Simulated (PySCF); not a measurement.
## NMR shielding calculation of C$_{5}$H$_{7}$FGeNO$_{2}$ (charge −1)

C$_{5}$H$_{7}$FGeNO$_{2}$, charge −1, computed with GIAO PBE0/pcSseg-1 NMR shielding, non-relativistic, gas phase (PySCF 2.14.0).

The geometry comes from this level: PBE0-D3(BJ)/ma-def2-SVP. Figures and captions count atoms from 1; the log counts them from 0 in places.

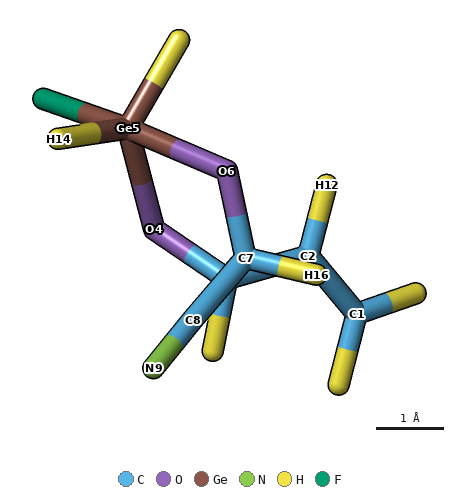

**Figure 1.** The structure as given in the input (stick view, seen at a tilt; atoms are numbered from 1 in the order of the input). Sticks mark near contacts.

## Input
```
{"job": {"kind": "nmr", "xc": "PBE0", "basis": "pcSseg-1", "pop": false}, "charge": -1, "multiplicity": 1}
C      2.646305    -0.302748    -0.887108
C      1.564707     0.170360    -0.263725
C      0.149926    -0.008896    -0.739011
O     -0.481554     1.210668    -0.898653
Ge    -1.550804     1.795492     0.490127
O     -1.119580     0.013738     1.268386
C     -0.649616    -0.838532     0.324860
C     -1.725348    -1.620191    -0.355171
N     -2.551834    -2.256250    -0.862558
H      2.559395    -0.861381    -1.825797
H      3.655132    -0.146535    -0.493499
H      1.665893     0.739778     0.668635
H      0.160726    -0.554250    -1.702907
H     -3.057074     1.473105     0.387606
H     -0.956946     2.452339     1.756420
H      0.029736    -1.607699     0.752363
F     -1.719634     3.420902    -0.377289
```

The first line tells a small driver script what to run in PySCF; the rest is the geometry in Å.

Hardware: 1 CPU thread, shared host.

Launched with:
```bash
OMP_NUM_THREADS=1 python <driver script> task.json out
```

## What the program printed
```
coarse grid: 71400 points
cycle   1  E = -2575.4698673310  dE =  5.826e-01  |g| = 1.499e+00  |ddm| = 3.967e+00
cycle   2  E = -2574.8323951832  dE =  6.375e-01  |g| = 2.400e+00  |ddm| = 3.319e+00
cycle   3  E = -2575.7682446462  dE = -9.358e-01  |g| = 3.259e-01  |ddm| = 2.444e+00
cycle   4  E = -2575.7818136568  dE = -1.357e-02  |g| = 1.841e-01  |ddm| = 3.117e-01
cycle   5  E = -2575.7878526137  dE = -6.039e-03  |g| = 6.680e-02  |ddm| = 1.599e-01
cycle   6  E = -2575.7886825800  dE = -8.300e-04  |g| = 9.225e-03  |ddm| = 5.246e-02
cycle   7  E = -2575.7886948801  dE = -1.230e-05  |g| = 3.933e-03  |ddm| = 1.086e-02
cycle   8  E = -2575.7886974021  dE = -2.522e-06  |g| = 9.374e-04  |ddm| = 3.495e-03
final grid: 151696 points
cycle   9  E = -2575.7886806524  dE =  6.808e-09  |g| = 1.311e-03  |ddm| = 2.977e-03
cycle  10  E = -2575.7886802070  dE =  4.454e-07  |g| = 2.079e-03  |ddm| = 2.483e-03
cycle  11  E = -2575.7886809296  dE = -7.225e-07  |g| = 1.761e-04  |ddm| = 1.566e-03
cycle  12  E = -2575.7886809352  dE = -5.595e-09  |g| = 2.510e-05  |ddm| = 1.685e-04
cycle  13  E = -2575.7886809353  dE = -9.322e-11  |g| = 1.168e-05  |ddm| = 2.575e-05
```

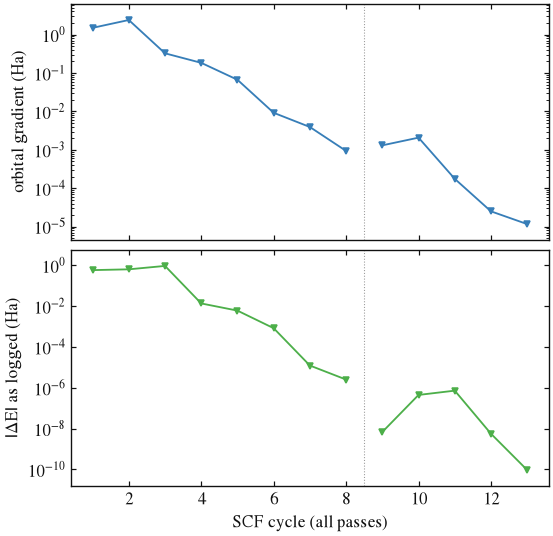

**Figure 2.** Convergence of the self-consistent field: orbital gradient and size of the energy change against the SCF cycle. The dotted line marks the change from a coarse to the final integration grid. The first 8 cycles use a coarse grid, the final grid takes over at cycle 9, and the field converges after 13 cycles in all.

```
converged SCF energy = -2575.7886809353

GIAO shielding tensors (ppm)
atom      isotropic    diamagn.    paramagn.     s11        s22        s33       span
  0 C       73.118     254.563    -181.445    -33.806     96.521    156.640    190.446
  1 C       24.452     255.151    -230.699   -106.006     28.224    151.137    257.142
  2 C      103.110     241.634    -138.524     91.783     98.039    119.507     27.724
  3 O      279.232     401.111    -121.879    225.135    293.757    318.804     93.669
  4 Ge    1426.274    2751.625   -1325.351   1312.728   1429.434   1536.659    223.931
  5 O      261.523     400.171    -138.648    160.634    294.091    329.843    169.209
  6 C      113.500     243.735    -130.235     93.641    104.457    142.403     48.762
  7 C       53.111     260.966    -207.855    -70.413    -63.024    292.771    363.185
  8 N      -19.897     341.984    -361.881   -183.097   -158.911    282.318    465.415
  9 H       26.432      31.397      -4.965     23.040     25.459     30.796      7.755
 10 H       26.628      29.001      -2.374     23.837     25.222     30.825      6.988
 11 H       24.976      31.936      -6.960     20.448     23.587     30.891     10.443
 12 H       27.502      32.418      -4.916     24.606     26.437     31.462      6.856
 13 H       25.681      27.729      -2.048     17.563     22.861     36.618     19.055
 14 H       25.794      27.952      -2.158     17.721     22.914     36.747     19.026
 15 H       27.114      29.635      -2.521     24.201     26.356     30.785      6.584
 16 F      290.186     477.367    -187.181    209.356    295.851    365.349    155.993
```

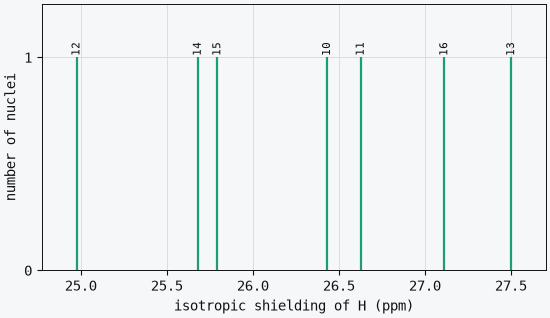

**Figure 3.** Isotropic shieldings of the hydrogen nuclei in this fixed geometry, labelled by atom number; shielding grows to the right, so chemical shift grows to the left. The least shielded is H12 (25.0 ppm), the most shielded H13 (27.5 ppm).

## Key numbers

| quantity | value |
| --- | --- |
| outcome | converged |
| total energy | −2575.788681 hartree |
| HOMO | −3.38 eV |
| LUMO | 3.20 eV |
| isotropic shielding, C | 24.5 to 113.5 ppm |
| isotropic shielding, O | 261.5 to 279.2 ppm |
| isotropic shielding, Ge | 1426.3 ppm |
| isotropic shielding, N | −19.9 ppm |
| isotropic shielding, H | 25.0 to 27.5 ppm |
| wall time | 44 s |
| peak memory | 1.2 GiB |

## Remarks

Spin–orbit coupling is left out, which matters for the heavy atoms.

Hardware used: one thread of Arm Neoverse V1. The machine was shared with other jobs.
